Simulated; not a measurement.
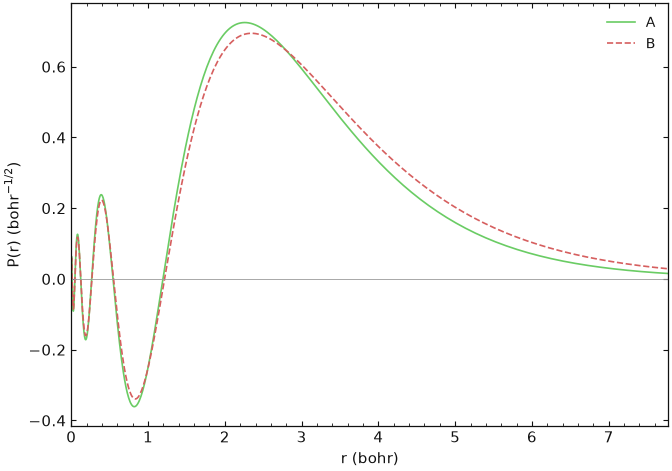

Two nuclei with the same 108 electrons, [Rn] 5f14 6d6 7s2, were computed: Hs; Z = 108.6 with 108 electrons. The calculation used the in-house radial solver at this level: scalar-relativistic Kohn-Sham, LDA (Slater exchange, Perdew-Wang correlation), spin-unpolarised, spherical densities, finite nucleus.

The plot shows P(r) = r R(r) of the 7s orbital in both runs (large components where relativistic).

> Which curve belongs to which run?

A is Z = 108.6 with 108 electrons (⟨r⟩ = 2.61 bohr, eigenvalue −13.0 eV); B is Hs (⟨r⟩ = 2.78 bohr, eigenvalue −7.92 eV). The larger nuclear charge pulls the orbital in.

Of two timed runs behind this, the shorter needed 0.24 s of wall time and the longer 0.25 s, on one thread (processor not recorded).
